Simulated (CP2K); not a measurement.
**triplet AlNH4O2 at 3 levels**

We compute a comparison of 3 runs (UB3LYP/6-31G*, AM1, PM3) of triplet AlNH4O2. 

Program for the calculation: CP2K 2026.2.

2 further runs of the same task are left out: 2 set aside as unsound or not needed.

### Step 1. The system as given

AlNH4O2: 8 atoms, total charge 0, spin state triplet. SMILES of the parent species: `[NH2][Al]([OH])[OH]`. The coordinates come from a PBE0-D4/def2-TZVP relaxation. This is one conformer, not always the lowest. That shape belongs to the parent species and isn't relaxed for this state.

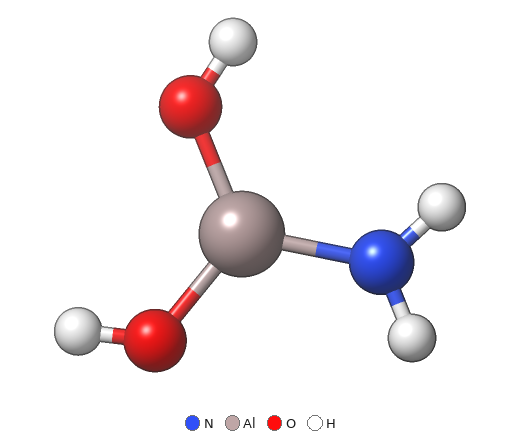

The structure, seen from a chosen angle (nitrogen blue, aluminium light grey, oxygen red, hydrogen white).

### Step 2. A single-point energy at UB3LYP/6-31G(d) (spherical functions) (run 1)

File molecule.inp:

```
&GLOBAL
  PROJECT_NAME molecule
  RUN_TYPE ENERGY
  PRINT_LEVEL MEDIUM
&END GLOBAL
&FORCE_EVAL
  METHOD QS
  &DFT
    BASIS_SET_FILE_NAME ./6_31gs.basis
    POTENTIAL_FILE_NAME POTENTIAL
    CHARGE 0
    MULTIPLICITY 3
    UKS T
    &QS
      METHOD GAPW
      EPS_DEFAULT 1.0E-10
    &END QS
    &MGRID
      CUTOFF 280
      REL_CUTOFF 50
      NGRIDS 4
    &END MGRID
    &POISSON
      PERIODIC NONE
      POISSON_SOLVER MULTIPOLE
    &END POISSON
    &SCF
      SCF_GUESS ATOMIC
      EPS_SCF 1.0E-06
      MAX_SCF 50
      &OT ON
        MINIMIZER DIIS
        PRECONDITIONER FULL_ALL
      &END OT
      &OUTER_SCF
        EPS_SCF 1.0E-06
        MAX_SCF 10
      &END OUTER_SCF
    &END SCF
    &XC
      &XC_FUNCTIONAL
        &HYB_GGA_XC_B3LYP
        &END HYB_GGA_XC_B3LYP
      &END XC_FUNCTIONAL
      &HF
        FRACTION 0.2
        &SCREENING
          EPS_SCHWARZ 1.0E-10
          SCREEN_ON_INITIAL_P F
        &END SCREENING
        &INTERACTION_POTENTIAL
          POTENTIAL_TYPE COULOMB
        &END INTERACTION_POTENTIAL
        &MEMORY
          MAX_MEMORY 1050
        &END MEMORY
      &END HF
    &END XC
    &PRINT
      &MOMENTS
        PERIODIC F
        REFERENCE COM
        MAX_MOMENT 1
      &END MOMENTS
      &MO_CUBES
        NLUMO 5
        NHOMO -1
        WRITE_CUBE F
      &END MO_CUBES
      &LOWDIN ON
      &END LOWDIN
      &HIRSHFELD OFF
      &END HIRSHFELD
    &END PRINT
  &END DFT
  &SUBSYS
    &CELL
      ABC [angstrom] 10.7 11.6 8.2
      PERIODIC NONE
    &END CELL
    &COORD
      N     -0.453400     1.370900     0.159000
      Al     0.021900    -0.314300    -0.015200
      O      1.569400    -0.806100    -0.500900
      O     -1.140100    -1.496100     0.324200
      H      0.132800     2.170000    -0.009000
      H     -1.372600     1.662000     0.447700
      H      2.287000    -0.213800    -0.712700
      H     -0.952800    -2.429800     0.251200
    &END COORD
    &TOPOLOGY
      &CENTER_COORDINATES
      &END CENTER_COORDINATES
    &END TOPOLOGY
    &KIND N
      BASIS_SET 6-31Gs
      POTENTIAL ALL
      LEBEDEV_GRID 194
      RADIAL_GRID 100
    &END KIND
    &KIND Al
      BASIS_SET 6-31Gs
      POTENTIAL ALL
      LEBEDEV_GRID 194
      RADIAL_GRID 100
    &END KIND
    &KIND O
      BASIS_SET 6-31Gs
      POTENTIAL ALL
      LEBEDEV_GRID 194
      RADIAL_GRID 100
    &END KIND
    &KIND H
      BASIS_SET 6-31Gs
      POTENTIAL ALL
      LEBEDEV_GRID 194
      RADIAL_GRID 100
    &END KIND
  &END SUBSYS
&END FORCE_EVAL
```

Started as:

```console
$ OMP_NUM_THREADS=1 cp2k.psmp -i molecule.inp > molecule.out 2>&1
```

Standard output:

```text
CP2K| version string:                                       CP2K version 2026.2
[...]
 GLOBAL| Method name                                                        CP2K
[...]
 GLOBAL| Run type                                                         ENERGY
[...]
 DFT| Spin unrestricted (spin-polarized) Kohn-Sham calculation               UKS
 DFT| Multiplicity                                                             3
[...]
 DFT| Charge                                                                   0
[...]
 FUNCTIONAL| HYB_GGA_XC_B3LYP:
[...]
 QS| Method:                                                                GAPW
[...]
 QS| Density cutoff [a.u.]:                                                140.0
[...]
 QS| Relative density cutoff [a.u.]:                                        25.0
[...]
                             - Atoms:                                          8
[...]
                             - Spherical basis functions:                     68
[...]
 Number of electrons:                                                         21
[...]
     1 OT DIIS     0.15E+00    9.2     0.25446396      -422.7133541064 -4.23E+02
[...]
    26 OT DIIS     0.15E+00    5.0     0.00000091      -449.9607184466 -7.72E-09
  *** SCF run converged in    26 steps ***
[...]
  Overlap energy of the core charge distribution:               0.00000064733413
  Self energy of the core charge distribution:               -305.20397927836683
  Core Hamiltonian energy:                                   -150.71287310867524
  Hartree energy:                                              88.05106016072598
  Exchange-correlation energy:                                -12.96429313516018
  Hartree-Fock Exchange energy:                                -8.54347328706339
[...]
  Dipole moment [Debye]
    X= -0.1499176E+00 Y=  0.3184993E+01 Z=  0.1269252E+00  Total=      3.1910442
[...]
 HOMO - LUMO gap [eV] :    1.508446
 ENERGY| Total FORCE_EVAL ( QS ) energy [hartree]           -449.960718446575868
[...]
```

It took 6.6 min on 1 thread of Intel Xeon Platinum 8375C at 2.90GHz (Ice Lake), shared host; peak memory 0.77 GiB.

### Step 3. A single-point energy at AM1 (run 2)

File calc.inp:

```
&GLOBAL
   PROJECT calc
   RUN_TYPE ENERGY
   PRINT_LEVEL MEDIUM
&END GLOBAL

&FORCE_EVAL
   METHOD QUICKSTEP
   &DFT
      CHARGE 0
      MULTIPLICITY 3
      UKS T
      &QS
         METHOD AM1
         EPS_DEFAULT 1.0E-10
         &SE
            &COULOMB
               CUTOFF [angstrom] 50
               RC_RANGE [angstrom] 0
            &END COULOMB
            &EXCHANGE
               CUTOFF [angstrom] 50
               RC_RANGE [angstrom] 0
            &END EXCHANGE
         &END SE
      &END QS
      &POISSON
         PERIODIC NONE
         POISSON_SOLVER ANALYTIC
      &END POISSON
      &SCF
         SCF_GUESS ATOMIC
         EPS_SCF 1.0E-07
         MAX_SCF 30
         &OT ON
            MINIMIZER DIIS
            PRECONDITIONER FULL_ALL
         &END OT
         &OUTER_SCF
            EPS_SCF 1.0E-07
            MAX_SCF 10
         &END OUTER_SCF
      &END SCF
      &PRINT
         &MOMENTS
            PERIODIC F
            REFERENCE COM
            MAX_MOMENT 1
         &END MOMENTS
         &MO_CUBES
            NLUMO 5
            NHOMO -1
            WRITE_CUBE F
         &END MO_CUBES
         &HIRSHFELD OFF
         &END HIRSHFELD
      &END PRINT
   &END DFT
   &SUBSYS
      &CELL
         ABC [angstrom] 11.7 12.6 9.2
         PERIODIC NONE
      &END CELL
      &COORD
         N     -0.453400     1.370900     0.159000
         Al     0.021900    -0.314300    -0.015200
         O      1.569400    -0.806100    -0.500900
         O     -1.140100    -1.496100     0.324200
         H      0.132800     2.170000    -0.009000
         H     -1.372600     1.662000     0.447700
         H      2.287000    -0.213800    -0.712700
         H     -0.952800    -2.429800     0.251200
      &END COORD
      &TOPOLOGY
         &CENTER_COORDINATES
         &END CENTER_COORDINATES
      &END TOPOLOGY
   &END SUBSYS
&END FORCE_EVAL
```

Started as:

```console
$ OMP_NUM_THREADS=1 cp2k.psmp -i calc.inp -o calc.out
```

Standard output:

```text
CP2K| version string:                                       CP2K version 2026.2
[...]
 GLOBAL| Method name                                                        CP2K
[...]
 GLOBAL| Run type                                                         ENERGY
[...]
                             - Atoms:                                          8
[...]
                             - Spherical basis functions:                     20
[...]
 Number of electrons:                                                         13
[...]
     1 OT DIIS     0.15E+00    0.0     0.24079040       -30.6202155775 -3.06E+01
[...]
    14 OT DIIS     0.15E+00    0.0     0.00000005       -35.0235586239 -7.15E-12
  *** SCF run converged in    14 steps ***
  Core-core repulsion energy [eV]:                           1304.47396159590539
  Core Hamiltonian energy [eV]:                             -1581.78322110356044
  Two-electron integral energy [eV]:                        -1351.46047646052057
  Electronic energy [eV]:                                   -2257.51345933382072
  Total energy [eV]:                                         -953.03949773791521
  Atomic reference energy [eV]:                               949.16333224351820
  Heat of formation [kcal/mol]:                               -89.38650686997525
[...]
 SE_DIPOLE| Moment [Debye]         -0.17930153      -3.73434653      -0.00583488
 SE_DIPOLE| Derivative [a.u.]       0.00000000       0.00000000       0.00000000
 *** WARNING in qs_scf_post_se.F:140 :: Printing of MO cube files not ***
 *** implemented for Semi-Empirical method.                           ***
 ENERGY| Total FORCE_EVAL ( QS ) energy [hartree]            -35.023558623913587
[...]
```

Wall time 2 s (1 thread of Intel Xeon Platinum 8375C at 2.90GHz (Ice Lake), shared host); peak memory 0.19 GiB.

### Step 4. The energy at PM3 (run 3)

File molecule.inp:

```
&GLOBAL
    PROJECT molecule
    RUN_TYPE ENERGY
    PRINT_LEVEL MEDIUM
&END GLOBAL

&FORCE_EVAL
    METHOD Quickstep
    &DFT
        MULTIPLICITY 3
        UKS T
        &QS
            METHOD PM3
            EPS_DEFAULT 1.0E-10
            &SE
                &COULOMB
                    CUTOFF [angstrom] 50
                    RC_RANGE [angstrom] 0
                &END COULOMB
                &EXCHANGE
                    CUTOFF [angstrom] 50
                    RC_RANGE [angstrom] 0
                &END EXCHANGE
            &END SE
        &END QS
        &POISSON
            PERIODIC NONE
            POISSON_SOLVER ANALYTIC
        &END POISSON
        &SCF
            SCF_GUESS ATOMIC
            EPS_SCF 1.0E-06
            MAX_SCF 100
            ADDED_MOS 2
            &DIAGONALIZATION
                ALGORITHM STANDARD
            &END DIAGONALIZATION
            &MIXING
                METHOD DIRECT_P_MIXING
                ALPHA 0.4
            &END MIXING
        &END SCF
        &PRINT
            &MOMENTS
                PERIODIC F
                REFERENCE COM
                MAX_MOMENT 1
            &END MOMENTS
            &MO ON
                ENERGIES T
                OCCUPATION_NUMBERS T
                NDIGITS 6
                &EACH
                    QS_SCF 0
                &END EACH
                ADD_LAST NUMERIC
            &END MO
            &HIRSHFELD OFF
            &END HIRSHFELD
        &END PRINT
    &END DFT
    &SUBSYS
        &CELL
            ABC 11.7 12.6 9.2
            PERIODIC NONE
        &END CELL
        &COORD
            UNIT bohr
            N     -0.8568018     2.5906255     0.3004665
            Al     0.0413850    -0.5939409    -0.0287238
            O      2.9657362    -1.5233082    -0.9465638
            O     -2.1544768    -2.8272193     0.6126492
            H      0.2509556     4.1007057    -0.0170075
            H     -2.5938381     3.1407248     0.8460304
            H      4.3218036    -0.4040234    -1.3468078
            H     -1.8005311    -4.5916565     0.4746992
        &END COORD
        &TOPOLOGY
            &CENTER_COORDINATES
            &END CENTER_COORDINATES
        &END TOPOLOGY
    &END SUBSYS
&END FORCE_EVAL
```

Started as:

```console
$ OMP_NUM_THREADS=1 cp2k.psmp -i molecule.inp > molecule.out 2>&1
```

Standard output:

```text
CP2K| version string:                                       CP2K version 2026.2
[...]
 GLOBAL| Method name                                                        CP2K
[...]
 GLOBAL| Run type                                                         ENERGY
[...]
                             - Atoms:                                          8
[...]
                             - Spherical basis functions:                     20
[...]
 Number of electrons:                                                         13
[...]
     1 P_Mix/Diag. 0.40E+00    0.0     0.56919173       -26.6026103334 -2.66E+01
[...]
    30 DIIS/Diag.  0.55E-06    0.0     0.00000067       -31.7075438755 -1.47E-11
  *** SCF run converged in    30 steps ***
  Core-core repulsion energy [eV]:                           1266.02581881340870
  Core Hamiltonian energy [eV]:                             -1412.04387404365411
  Two-electron integral energy [eV]:                        -1433.57618462750588
  Electronic energy [eV]:                                   -2128.83196635740705
  Total energy [eV]:                                         -862.80614754399835
  Atomic reference energy [eV]:                               858.00626174351817
  Heat of formation [kcal/mol]:                              -110.68800485941566
[...]
 SE_DIPOLE| Moment [Debye]         -0.03890983      -3.75054872      -0.04933508
 SE_DIPOLE| Derivative [a.u.]       0.00000000       0.00000000       0.00000000
 ENERGY| Total FORCE_EVAL ( QS ) energy [hartree]            -31.707543875469394
[...]
```

Run time: 1.1 s. Hardware: 1 thread of Intel Xeon Platinum 8375C at 2.90GHz (Ice Lake), shared host; peak memory 0.19 GiB.

### Step 5. The series

```csv
run,level,scheme,SCF convergence threshold,energy (Eh),dipole moment (D),HOMO energy (eV),wall time
1,UB3LYP/6-31G* (spherical functions),GAPW,1e-06,-449.960718,3.19,-2.10,6.6 min
2,AM1,–,1e-07,-35.023559,3.74,–,2 s
3,PM3,–,1e-06,-31.707544,3.75,-6.31,1.1 s
```

### Step 6. Summary of results

```
                                 quantity            value
                      run 3: total energy     -31.70754 Eh
                     run 3: dipole moment           3.75 D
run 3: HOMO energy (highest over α and β)         -6.31 eV
 run 3: LUMO energy (lowest over α and β)         -1.45 eV
                 run 3: heat of formation  -110.7 kcal/mol
```

In words: The dipole moment (its size) runs from 3.19 D (UB3LYP/6-31G*) to 3.75 D (PM3). The two ends differ in method and basis and Hamiltonian. Force-field and semi-empirical energies have zeros of their own, so their totals don't compare. All runs together took 6.6 min, the longest 6.6 min.
